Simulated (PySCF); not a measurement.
# C₄H₇FSi: core binding energies at several levels of theory, part 3 of 4

PySCF 2.14.0. Atoms count from 0. Earlier steps stand in the parts before.

**7. X-ray photoelectron lines: HF, X2C**

The job: settings as JSON, then the geometry in Å.

```
{"job": {"kind": "xps", "xc": "HF"}, "charge": 0, "multiplicity": 1}
C      3.107957    -0.501549     0.725305
C      1.951397    -0.163346     0.846035
C      0.551659     0.226592     0.960897
C     -0.316446    -0.284369    -0.196954
Si    -2.106998     0.237438    -0.082959
F     -2.157167     1.867252    -0.051716
H      4.136776    -0.794056     0.625258
H      0.489513     1.327133     1.014110
H      0.156283    -0.142757     1.923475
H     -0.278431    -1.386826    -0.246402
H      0.088182     0.075135    -1.158463
H     -2.737715    -0.249450     1.178111
H     -2.879033    -0.228429    -1.268874
```

Method: delta-SCF UKS HF, pcX-2 on the ionised atom, pcseg-1 elsewhere, spin-free X2C.

What it wrote:

```text
ground state, core basis on atom 0 (C), 154 functions
  cycle   1  E = -544.44218076  |g| = 5.70e-01
  cycle   2  E = -544.51992009  |g| = 3.07e-01
  cycle   3  E = -544.53726040  |g| = 7.28e-02
  cycle   4  E = -544.53881427  |g| = 1.76e-02
  cycle   5  E = -544.53889193  |g| = 5.72e-03
  cycle   6  E = -544.53890096  |g| = 1.33e-03
  cycle   7  E = -544.53890158  |g| = 3.66e-04
  E(ground) = -544.53890158 Eh
hole in C 1s of atom 0
  cycle   1  E = -533.30602861  |g| = 1.49e+00
  cycle   2  E = -533.56792509  |g| = 9.34e-01
  cycle   3  E = -533.85379507  |g| = 1.98e-01
  cycle   4  E = -533.87080429  |g| = 5.30e-02
  cycle   5  E = -533.87295694  |g| = 2.61e-02
  cycle   6  E = -533.87509553  |g| = 2.24e-02
  cycle   7  E = -533.87835568  |g| = 1.79e-02
  cycle   8  E = -533.88138099  |g| = 1.01e-02
  cycle   9  E = -533.88164014  |g| = 1.95e-03
  cycle  10  E = -533.88164054  |g| = 1.43e-03
  cycle  11  E = -533.88164531  |g| = 6.66e-04
  cycle  12  E = -533.88164613  |g| = 2.94e-04
  E(ion) = -533.88164613 Eh   <S^2> = 1.0965   hole on atom = 1.000   binding energy = 289.999 eV
ground state, core basis on atom 1 (C), 154 functions
  cycle   1  E = -544.54040250  |g| = 2.72e-02
  cycle   2  E = -544.54047377  |g| = 9.12e-03
  cycle   3  E = -544.54048833  |g| = 5.47e-03
  cycle   4  E = -544.54049537  |g| = 3.26e-04
  E(ground) = -544.54049537 Eh
hole in C 1s of atom 1
  cycle   1  E = -533.29678487  |g| = 1.50e+00
  cycle   2  E = -533.50321260  |g| = 9.95e-01
  cycle   3  E = -533.83186773  |g| = 2.28e-01
  cycle   4  E = -533.85389995  |g| = 5.28e-02
  cycle   5  E = -533.85627481  |g| = 2.88e-02
  cycle   6  E = -533.85837342  |g| = 2.71e-02
  cycle   7  E = -533.86173242  |g| = 2.52e-02
  cycle   8  E = -533.87008470  |g| = 1.60e-02
  cycle   9  E = -533.87082010  |g| = 3.70e-03
  cycle  10  E = -533.87086568  |g| = 1.44e-03
  cycle  11  E = -533.87086684  |g| = 8.57e-04
  cycle  12  E = -533.87086914  |g| = 2.65e-04
  E(ion) = -533.87086914 Eh   <S^2> = 1.2774   hole on atom = 1.000   binding energy = 290.335 eV
ground state, core basis on atom 2 (C), 154 functions
  cycle   1  E = -544.53661296  |g| = 2.78e-02
  cycle   2  E = -544.53670638  |g| = 5.23e-03
  cycle   3  E = -544.53671321  |g| = 2.45e-03
  cycle   4  E = -544.53671467  |g| = 4.93e-04
  E(ground) = -544.53671467 Eh
hole in C 1s of atom 2
  cycle   1  E = -533.26283253  |g| = 1.50e+00
  cycle   2  E = -533.59385921  |g| = 7.93e-01
  cycle   3  E = -533.80634593  |g| = 1.48e-01
  cycle   4  E = -533.81515834  |g| = 5.54e-02
  cycle   5  E = -533.81681042  |g| = 1.76e-02
  cycle   6  E = -533.81727271  |g| = 1.03e-02
  cycle   7  E = -533.81755149  |g| = 4.54e-03
  cycle   8  E = -533.81761743  |g| = 2.74e-03
  cycle   9  E = -533.81764506  |g| = 2.50e-03
  cycle  10  E = -533.81768524  |g| = 2.30e-03
  cycle  11  E = -533.81779615  |g| = 1.65e-03
  cycle  12  E = -533.81788062  |g| = 6.72e-04
  cycle  13  E = -533.81788411  |g| = 3.75e-04
  E(ion) = -533.81788411 Eh   <S^2> = 0.8177   hole on atom = 1.000   binding energy = 291.674 eV
ground state, core basis on atom 3 (C), 154 functions
  cycle   1  E = -544.53769256  |g| = 2.72e-02
  cycle   2  E = -544.53777620  |g| = 5.78e-03
  cycle   3  E = -544.53778191  |g| = 3.56e-03
  cycle   4  E = -544.53778504  |g| = 5.75e-04
  cycle   5  E = -544.53778515  |g| = 1.75e-04
  E(ground) = -544.53778515 Eh
hole in C 1s of atom 3
  cycle   1  E = -533.29662763  |g| = 1.50e+00
  cycle   2  E = -533.64063838  |g| = 8.03e-01
  cycle   3  E = -533.85640754  |g| = 1.11e-01
  cycle   4  E = -533.86162524  |g| = 2.74e-02
  cycle   5  E = -533.86217801  |g| = 1.70e-02
  cycle   6  E = -533.86258086  |g| = 9.33e-03
  cycle   7  E = -533.86279103  |g| = 3.89e-03
  cycle   8  E = -533.86282063  |g| = 1.74e-03
  cycle   9  E = -533.86282727  |g| = 1.10e-03
  cycle  10  E = -533.86283091  |g| = 9.66e-04
  cycle  11  E = -533.86283637  |g| = 8.52e-04
  cycle  12  E = -533.86284480  |g| = 6.94e-04
  cycle  13  E = -533.86285348  |g| = 5.05e-04
  cycle  14  E = -533.86285800  |g| = 3.49e-04
  E(ion) = -533.86285800 Eh   <S^2> = 0.7896   hole on atom = 1.000   binding energy = 290.480 eV
ground state, core basis on atom 4 (Si), 165 functions
  cycle   1  E = -544.61182834  |g| = 7.75e-02
  cycle   2  E = -544.61218547  |g| = 1.02e-02
  cycle   3  E = -544.61220630  |g| = 3.52e-03
  cycle   4  E = -544.61220968  |g| = 1.01e-03
  cycle   5  E = -544.61221006  |g| = 4.01e-04
  E(ground) = -544.61221006 Eh
hole in Si 1s of atom 4
  cycle   1  E = -475.62953293  |g| = 4.32e+00
  cycle   2  E = -476.56973187  |g| = 9.96e-01
  cycle   3  E = -476.66168902  |g| = 1.14e-01
  cycle   4  E = -476.66493761  |g| = 5.00e-02
  cycle   5  E = -476.66578518  |g| = 7.96e-03
  cycle   6  E = -476.66584355  |g| = 3.13e-03
  cycle   7  E = -476.66585938  |g| = 1.60e-03
  cycle   8  E = -476.66586451  |g| = 8.95e-04
  cycle   9  E = -476.66586598  |g| = 4.35e-04
  E(ion) = -476.66586598 Eh   <S^2> = 0.7541   hole on atom = 1.000   binding energy = 1848.914 eV
hole in Si 2p of atom 4
  cycle   1  E = -540.34443546  |g| = 1.20e+00
  cycle   2  E = -540.62351400  |g| = 3.91e-01
  cycle   3  E = -540.65071307  |g| = 5.51e-02
  cycle   4  E = -540.65174231  |g| = 2.56e-02
  cycle   5  E = -540.65204691  |g| = 6.88e-03
  cycle   6  E = -540.65211016  |g| = 3.25e-03
  cycle   7  E = -540.65212856  |g| = 1.50e-03
  cycle   8  E = -540.65213305  |g| = 6.19e-04
  cycle   9  E = -540.65213361  |g| = 2.48e-04
  E(ion) = -540.65213361 Eh   <S^2> = 0.7562   hole on atom = 1.002   binding energy = 107.759 eV
  2p3/2 = 107.539 eV   2p1/2 = 108.134 eV
ground state, core basis on atom 5 (F), 154 functions
  cycle   1  E = -544.59115452  |g| = 3.92e-02
  cycle   2  E = -544.59126305  |g| = 9.00e-03
  cycle   3  E = -544.59127313  |g| = 4.64e-03
  cycle   4  E = -544.59127615  |g| = 5.70e-04
  cycle   5  E = -544.59127631  |g| = 2.04e-04
  E(ground) = -544.59127631 Eh
hole in F 1s of atom 5
  cycle   1  E = -518.29064150  |g| = 2.56e+00
  cycle   2  E = -518.96722761  |g| = 1.15e+00
  cycle   3  E = -519.18002522  |g| = 7.61e-02
  cycle   4  E = -519.18145461  |g| = 1.69e-02
  cycle   5  E = -519.18163306  |g| = 7.44e-03
  cycle   6  E = -519.18166676  |g| = 3.33e-03
  cycle   7  E = -519.18167335  |g| = 8.58e-04
  cycle   8  E = -519.18167387  |g| = 3.09e-04
  E(ion) = -519.18167387 Eh   <S^2> = 0.7606   hole on atom = 1.000   binding energy = 691.431 eV
```

Wall time 36 s (1 thread of Intel Xeon Platinum 8488C, shared host); peak memory 0.56 GiB.

The holes in one table. −ε is the ground-state orbital energy:

| hole | stands for | environment | ΔSCF (eV; 2p as the shell's mean) | −ε (eV) | ⟨S²⟩ |
| --- | --- | --- | --- | --- | --- |
| C1s on C0 | C0 | terminal alkyne carbon | 290.00 (doubtful) | 305.7 | 1.097 |
| C1s on C1 | C1 | alkyne carbon | 290.34 (doubtful) | 306.0 | 1.277 |
| C1s on C2 | C2 | propargylic sp3 CH2 | 291.67 | 306.8 | 0.818 |
| C1s on C3 | C3 | sp3 CH2 bonded to Si | 290.48 | 305.9 | 0.790 |
| Si1s on Si4 | Si4 | silicon bonded to C, F, 2 H | 1848.91 | 1877.1 | 0.754 |
| Si2p on Si4 | Si4 | silicon bonded to C, F, 2 H | 107.74 | 116.1 | 0.756 |
| F1s on F5 | F5 | fluorine bonded to Si | 691.43 | 715.7 | 0.761 |

Doubtful: the ion did not converge, its hole moved, or its ⟨S²⟩ is well above 0.75.

With the spin-orbit splitting: Si4 2p3/2 107.54, 2p1/2 108.13 eV. The table gives each 2p level as the mean over the whole 2p shell (two parts 2p3/2, one part 2p1/2), which differs a little from the single hole in the log.

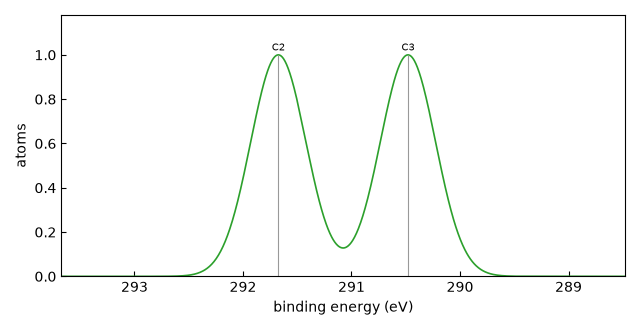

The C1s photoelectron lines, weighted by the number of atoms. Only 2 of the 4 C atoms are covered by sound results. Lines are broadened to a width of 0.60 eV (Gaussian).

**8. X-ray photoelectron lines: SCAN, X2C**

The job, as its differences from that of step 7:

```diff
@@ -1,2 +1,2 @@
-{"job": {"kind": "xps", "xc": "HF"}, "charge": 0, "multiplicity": 1}
+{"job": {"kind": "xps", "basis": "pcX-1"}, "charge": 0, "multiplicity": 1}
 C      3.107957    -0.501549     0.725305
```

Level: delta-SCF UKS SCAN, pcX-1 on the ionised atom, pcseg-1 elsewhere, spin-free X2C.

What it wrote:

```text
ground state, core basis on atom 0 (C), 133 functions
  cycle   1  E = -546.38851602  |g| = 6.48e-01
  cycle   2  E = -546.28141001  |g| = 1.02e+00
  cycle   3  E = -546.47516497  |g| = 1.58e-01
  cycle   4  E = -546.47989833  |g| = 4.10e-02
  cycle   5  E = -546.48007144  |g| = 3.04e-02
  cycle   6  E = -546.48029062  |g| = 9.57e-03
  cycle   7  E = -546.48031576  |g| = 2.36e-03
  cycle   8  E = -546.48031472  |g| = 4.79e-04
  E(ground) = -546.51496325 Eh
hole in C 1s of atom 0
  cycle   1  E = -535.24454784  |g| = 1.50e+00
  cycle   2  E = -531.54401165  |g| = 2.54e+00
  cycle   3  E = -535.44359617  |g| = 7.91e-01
  cycle   4  E = -535.55545904  |g| = 7.40e-01
  cycle   5  E = -535.78558823  |g| = 2.38e-01
  cycle   6  E = -535.81028842  |g| = 6.98e-02
  cycle   7  E = -535.81294981  |g| = 2.31e-02
  cycle   8  E = -535.81333169  |g| = 1.19e-02
  cycle   9  E = -535.81350155  |g| = 8.00e-03
  cycle  10  E = -535.81362264  |g| = 5.11e-03
  cycle  11  E = -535.81367406  |g| = 1.63e-03
  cycle  12  E = -535.81367978  |g| = 4.59e-04
  E(ion) = -535.84730816 Eh   <S^2> = 0.8283   hole on atom = 1.000   binding energy = 290.282 eV
ground state, core basis on atom 1 (C), 133 functions
  cycle   1  E = -546.47836273  |g| = 6.32e-02
  cycle   2  E = -546.47147435  |g| = 1.73e-01
  cycle   3  E = -546.47930343  |g| = 7.90e-03
  cycle   4  E = -546.47931680  |g| = 4.44e-03
  cycle   5  E = -546.47932218  |g| = 6.56e-04
  cycle   6  E = -546.47932111  |g| = 3.08e-04
  E(ground) = -546.51415343 Eh
hole in C 1s of atom 1
  cycle   1  E = -535.23159549  |g| = 1.51e+00
  cycle   2  E = -532.44075938  |g| = 2.33e+00
  cycle   3  E = -535.56708029  |g| = 5.84e-01
  cycle   4  E = -535.65015633  |g| = 5.70e-01
  cycle   5  E = -535.76928701  |g| = 2.15e-01
  cycle   6  E = -535.78962983  |g| = 8.44e-02
  cycle   7  E = -535.79331011  |g| = 2.60e-02
  cycle   8  E = -535.79380607  |g| = 1.22e-02
  cycle   9  E = -535.79417898  |g| = 8.15e-03
  cycle  10  E = -535.79439498  |g| = 4.52e-03
  cycle  11  E = -535.79444296  |g| = 1.96e-03
  cycle  12  E = -535.79445129  |g| = 4.96e-04
  E(ion) = -535.82811143 Eh   <S^2> = 0.8673   hole on atom = 1.000   binding energy = 290.782 eV
ground state, core basis on atom 2 (C), 133 functions
  cycle   1  E = -546.47835263  |g| = 4.60e-02
  cycle   2  E = -546.47663589  |g| = 9.17e-02
  cycle   3  E = -546.47869093  |g| = 2.39e-02
  cycle   4  E = -546.47883602  |g| = 4.00e-03
  cycle   5  E = -546.47884096  |g| = 8.07e-04
  cycle   6  E = -546.47884002  |g| = 2.58e-04
  E(ground) = -546.51262551 Eh
hole in C 1s of atom 2
  cycle   1  E = -535.19482973  |g| = 1.51e+00
  cycle   2  E = -534.33257920  |g| = 1.90e+00
  cycle   3  E = -535.52634900  |g| = 6.67e-01
  cycle   4  E = -535.61305703  |g| = 5.09e-01
  cycle   5  E = -535.75307309  |g| = 6.94e-02
  cycle   6  E = -535.75519912  |g| = 2.20e-02
  cycle   7  E = -535.75548178  |g| = 6.40e-03
  cycle   8  E = -535.75551372  |g| = 5.42e-03
  cycle   9  E = -535.75553581  |g| = 2.51e-03
  cycle  10  E = -535.75555043  |g| = 1.72e-03
  cycle  11  E = -535.75556160  |g| = 1.25e-03
  cycle  12  E = -535.75556935  |g| = 8.04e-04
  cycle  13  E = -535.75557181  |g| = 4.07e-04
  E(ion) = -535.78903031 Eh   <S^2> = 0.7727   hole on atom = 1.000   binding energy = 291.804 eV
ground state, core basis on atom 3 (C), 133 functions
  cycle   1  E = -546.47694540  |g| = 4.29e-02
  cycle   2  E = -546.47663207  |g| = 5.42e-02
  cycle   3  E = -546.47732767  |g| = 8.46e-03
  cycle   4  E = -546.47732543  |g| = 8.72e-03
  cycle   5  E = -546.47734535  |g| = 2.00e-03
  cycle   6  E = -546.47734640  |g| = 3.74e-04
  E(ground) = -546.51146362 Eh
hole in C 1s of atom 3
  cycle   1  E = -535.22265249  |g| = 1.51e+00
  cycle   2  E = -534.28578930  |g| = 1.94e+00
  cycle   3  E = -535.66544509  |g| = 5.13e-01
  cycle   4  E = -535.64351946  |g| = 5.23e-01
  cycle   5  E = -535.78949637  |g| = 1.10e-01
  cycle   6  E = -535.79498738  |g| = 4.46e-02
  cycle   7  E = -535.79569112  |g| = 1.28e-02
  cycle   8  E = -535.79575481  |g| = 3.76e-03
  cycle   9  E = -535.79576815  |g| = 1.46e-03
  cycle  10  E = -535.79576980  |g| = 8.45e-04
  cycle  11  E = -535.79577025  |g| = 4.49e-04
  E(ion) = -535.82926135 Eh   <S^2> = 0.7685   hole on atom = 1.000   binding energy = 290.678 eV
ground state, core basis on atom 4 (Si), 145 functions
  cycle   1  E = -546.57594094  |g| = 1.86e-01
  cycle   2  E = -546.57552647  |g| = 6.76e-02
  cycle   3  E = -546.57507959  |g| = 7.54e-02
  cycle   4  E = -546.57626141  |g| = 2.76e-02
  cycle   5  E = -546.57644471  |g| = 8.13e-03
  cycle   6  E = -546.57645812  |g| = 1.15e-03
  cycle   7  E = -546.57646037  |g| = 1.47e-04
  E(ground) = -546.56885738 Eh
hole in Si 1s of atom 4
  cycle   1  E = -477.60950687  |g| = 4.35e+00
  cycle   2  E = -474.57213111  |g| = 2.91e+00
  cycle   3  E = -447.50038917  |g| = 5.00e+00
  cycle   4  E = -478.06933256  |g| = 1.07e+00
  cycle   5  E = -478.18203883  |g| = 1.16e+00
  cycle   6  E = -478.64641990  |g| = 1.07e-01
  cycle   7  E = -478.63382809  |g| = 1.97e-01
  cycle   8  E = -478.65377534  |g| = 5.38e-02
  cycle   9  E = -478.65506835  |g| = 1.24e-02
  cycle  10  E = -478.65514473  |g| = 3.58e-03
  cycle  11  E = -478.65515140  |g| = 9.43e-04
  cycle  12  E = -478.65515334  |g| = 2.06e-04
  E(ion) = -478.65707031 Eh   <S^2> = 0.7521   hole on atom = 1.000   binding energy = 1847.974 eV
hole in Si 2p of atom 4
  cycle   1  E = -542.26659929  |g| = 1.22e+00
  cycle   2  E = -540.17941780  |g| = 1.78e+00
  cycle   3  E = -542.20075845  |g| = 7.56e-01
  cycle   4  E = -542.55385850  |g| = 1.93e-01
  cycle   5  E = -542.53464841  |g| = 2.88e-01
  cycle   6  E = -542.57480379  |g| = 7.72e-02
  cycle   7  E = -542.57758230  |g| = 2.64e-02
  cycle   8  E = -542.57781040  |g| = 8.98e-03
  cycle   9  E = -542.57784340  |g| = 3.33e-03
  cycle  10  E = -542.57784892  |g| = 6.71e-04
  cycle  11  E = -542.57784813  |g| = 1.94e-04
  E(ion) = -542.58321741 Eh   <S^2> = 0.7512   hole on atom = 1.002   binding energy = 108.455 eV
  2p3/2 = 108.175 eV   2p1/2 = 108.801 eV
ground state, core basis on atom 5 (F), 133 functions
  cycle   1  E = -546.47431885  |g| = 4.52e-02
  cycle   2  E = -546.47443303  |g| = 2.29e-02
  cycle   3  E = -546.47457952  |g| = 9.10e-03
  cycle   4  E = -546.47458915  |g| = 7.38e-03
  cycle   5  E = -546.47460406  |g| = 1.49e-03
  cycle   6  E = -546.47460507  |g| = 3.77e-04
  E(ground) = -546.51221660 Eh
hole in F 1s of atom 5
  cycle   1  E = -520.14434575  |g| = 2.57e+00
  cycle   2  E = -518.72555173  |g| = 2.33e+00
  cycle   3  E = -516.27853867  |g| = 2.32e+00
  cycle   4  E = -520.97385338  |g| = 3.29e-01
  cycle   5  E = -521.00690542  |g| = 1.48e-01
  cycle   6  E = -521.01849273  |g| = 5.37e-02
  cycle   7  E = -521.02009471  |g| = 2.02e-02
  cycle   8  E = -521.02018921  |g| = 1.55e-02
  cycle   9  E = -521.02030211  |g| = 5.49e-03
  cycle  10  E = -521.02031917  |g| = 6.85e-04
  cycle  11  E = -521.02031881  |g| = 2.95e-04
  E(ion) = -521.06435432 Eh   <S^2> = 0.7561   hole on atom = 1.000   binding energy = 692.472 eV
```

Run time: 42 s. Hardware: 1 thread of Intel Xeon Platinum 8488C, shared host; peak memory 0.56 GiB.

Binding energies by hole, beside the orbital energy of the ground state; the difference holds orbital relaxation and, for a density functional, its self-interaction error:

| hole | stands for | environment | ΔSCF (eV; 2p as the shell's mean) | −ε (eV) | ⟨S²⟩ |
| --- | --- | --- | --- | --- | --- |
| C1s on C0 | C0 | terminal alkyne carbon | 290.28 | 273.4 | 0.828 |
| C1s on C1 | C1 | alkyne carbon | 290.78 (doubtful) | 273.7 | 0.867 |
| C1s on C2 | C2 | propargylic sp3 CH2 | 291.80 | 274.7 | 0.773 |
| C1s on C3 | C3 | sp3 CH2 bonded to Si | 290.68 | 273.9 | 0.768 |
| Si1s on Si4 | Si4 | silicon bonded to C, F, 2 H | 1847.97 | 1794.5 | 0.752 |
| Si2p on Si4 | Si4 | silicon bonded to C, F, 2 H | 108.38 | 97.3 | 0.751 |
| F1s on F5 | F5 | fluorine bonded to Si | 692.47 | 665.9 | 0.756 |

Doubtful: the ion did not converge, its hole moved, or its ⟨S²⟩ is well above 0.75.

With the spin-orbit splitting: Si4 2p3/2 108.17, 2p1/2 108.80 eV. The table gives each 2p level as the mean over the whole 2p shell (two parts 2p3/2, one part 2p1/2), which differs a little from the single hole in the log.

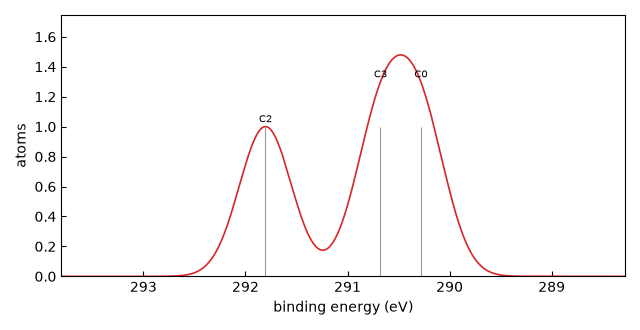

The C1s photoelectron lines, weighted by the number of atoms. Only 3 of the 4 C atoms are covered by sound results. Lines are broadened to a width of 0.60 eV (Gaussian).

(Part 3 of 4 ends here.)
